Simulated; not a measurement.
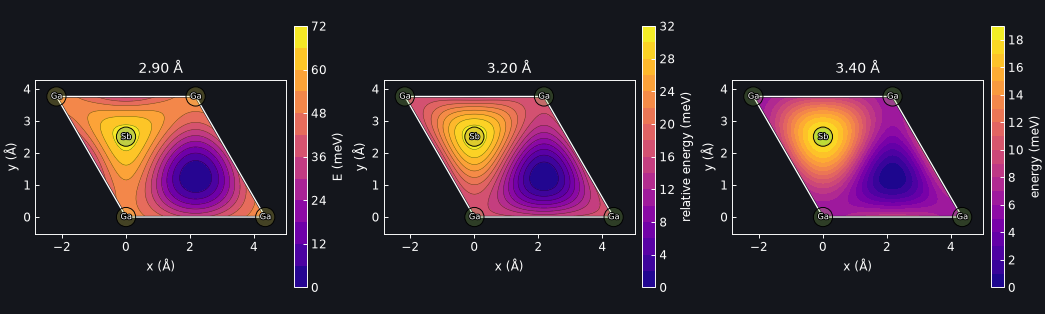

Three maps of one series, each from its own lowest grid point and on its own colour scale; the height changes from map to map. CO on a two-dimensional sheet of GaSb of the honeycomb type (2 atoms of substrate and one adsorbate in a 1 × 1 cell). CO (O end down) is moved over the surface cell at a fixed height above a rigid substrate; the origin of the map has the adsorbate above Ga1. Places are given modulo a cell vector. The map is drawn in real space over the plane of the surface. Grid: 9 × 9 points. Energies are in meV, from the lowest grid point. With one adsorbate in each 1 × 1 cell, its nearest image is 4.3 Å away, so neighbouring adsorbates interact. At a fixed height the lowest place need not be the adsorption site. All numbers below come from DFT PBE+D3(BJ), scalar-relativistic, plane waves, PAW. Settings: cutoff 420 eV, k-mesh 6×6×1, gaussian smearing 0.05 eV, no spin polarisation.

In the figure: filled contours, labelled circles for the atoms of the top layer, the outline of one cell of the plane. Between grid points the surface is interpolated.

The span runs from the lowest to the highest grid point.

| height | lowest grid point | span (meV) |
| --- | --- | --- |
| 2.90 Å | a sixfold hollow (Ga–Ga–Ga–Sb–Sb–Sb) | 69 |
| 3.20 Å | a sixfold hollow (Ga–Ga–Ga–Sb–Sb–Sb) | 31 |
| 3.40 Å | a sixfold hollow (Ga–Ga–Ga–Sb–Sb–Sb) | 18 |

> One more map of the series was computed, for the height 3.50 Å. What do you expect for it?

A straight line of ln(span) against the height through the 3 maps has the slope −2.6 per Å (a decay length of 0.38 Å) and gives 14.1 meV at 3.50 Å. The computed span is 14 meV, below the fit by 1 %. The lowest grid point is a sixfold hollow (Ga–Ga–Ga–Sb–Sb–Sb), as for 2.90 Å, 3.20 Å and 3.40 Å.

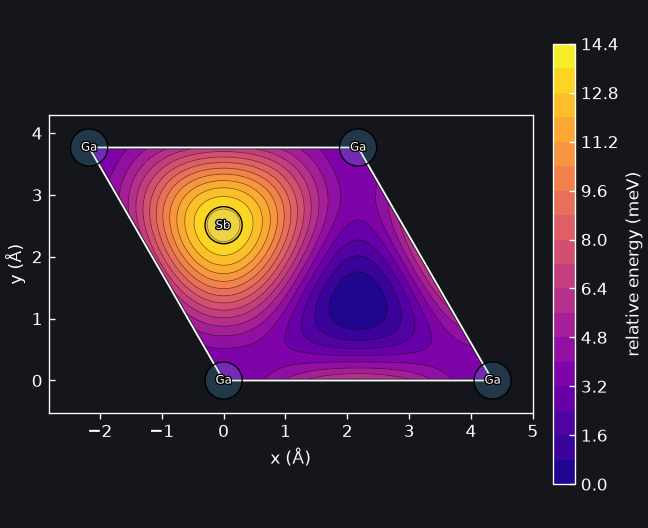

The map for 3.50 Å.

PAW datasets: the set soft_1.

Run times: 4 timed runs behind this (inputs of 4 atoms) needed 2.6 to 4.5 min of wall time each, on one thread of Arm Neoverse V2 or Intel Xeon 6975P-C (Granite Rapids). Launch command: `dft run input.yaml --threads 1 --pin off --max-ram 3072MiB --backend cpu --events-out ev --progress --plain --runs-dir out`. The hosts were shared, and the program was a development build.
